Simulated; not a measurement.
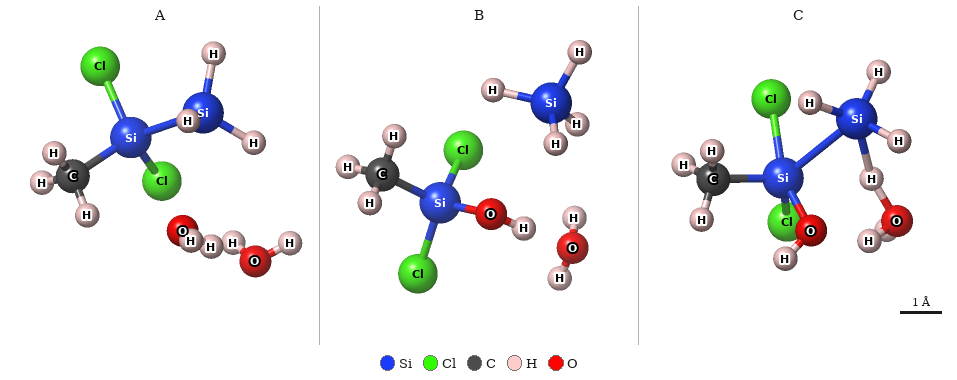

Three geometries of CH₁₀Cl₂O₂Si₂: a saddle point and the two minima that it joins, in shuffled order. A ball-and-stick model, seen at a tilt. Sticks join atoms that are closer than about 1.2 times the sum of their covalent radii (a little more with hydrogen).

Stationary points at PBE0-D4/def2-TZVP, single-point energies with CCSD(T)/CBS, PBE-D4, CCSD(T) (def2-TZVPP where no basis is named). The energies are electronic, without zero-point or thermal terms, and both ends are the minima reached downhill from the saddle, with any fragments still in contact. CCSD(T)/CBS stands for a frozen-core estimate: MP2 correlation extrapolated from def2-TZVPP and def2-QZVPP, CCSD(T) minus MP2 from the smaller set.

Q: Identify the saddle point and describe the reaction.

A: Frame C is the saddle point. Counted by bonded pieces, A holds CH₆Cl₂Si₂ + H₂O + H₂O and B holds CH₄Cl₂OSi + H₂O + SiH₄. From A over the saddle to B, bonds form: O–Si (3.15 → 1.77 → 1.61 Å), H–Si (4.19 → 1.87 → 1.48 Å), H–O (1.82 → 1.01 → 0.96 Å). Bonds break: Si–Si (2.34 → 2.55 → 4.14 Å), H–O (0.98 → 1.61 → 3.07 Å), H–O (0.96 → 1.24 → 3.34 Å). The saddle has one imaginary mode, 1019i cm⁻¹. With CCSD(T)/CBS the barrier is 49.3 kcal/mol from A and 74.9 kcal/mol from B, and B lies 25.6 kcal/mol below A.

```csv
level,barrier from A (kcal/mol),barrier from B (kcal/mol),B less A (kcal/mol)
CCSD(T)/CBS,49.3,74.9,−25.6
PBE-D4,38.4,59.1,−20.7
CCSD(T),50.1,76.7,−26.5
```

Against CCSD(T)/CBS, CCSD(T) comes closest on the barrier from A (+0.8 kcal/mol) and PBE-D4 misses most (−10.9 kcal/mol).

Wall time of the runs with 17 atoms in the input, where recorded: PBE-D4/def2-TZVPP (3 runs), 2.3 to 6 s each; CCSD(T)/def2-TZVPP (3 runs), 14 to 25 s each; PBE0-D4/def2-TZVP vibrational analysis (3 runs), 1.8 to 2.4 min each. They ran on one NVIDIA H100 GPU, with 4 threads of AMD EPYC 7R13. This isn't a like-for-like benchmark. The hosts and some GPUs were shared, and the program was a development build.
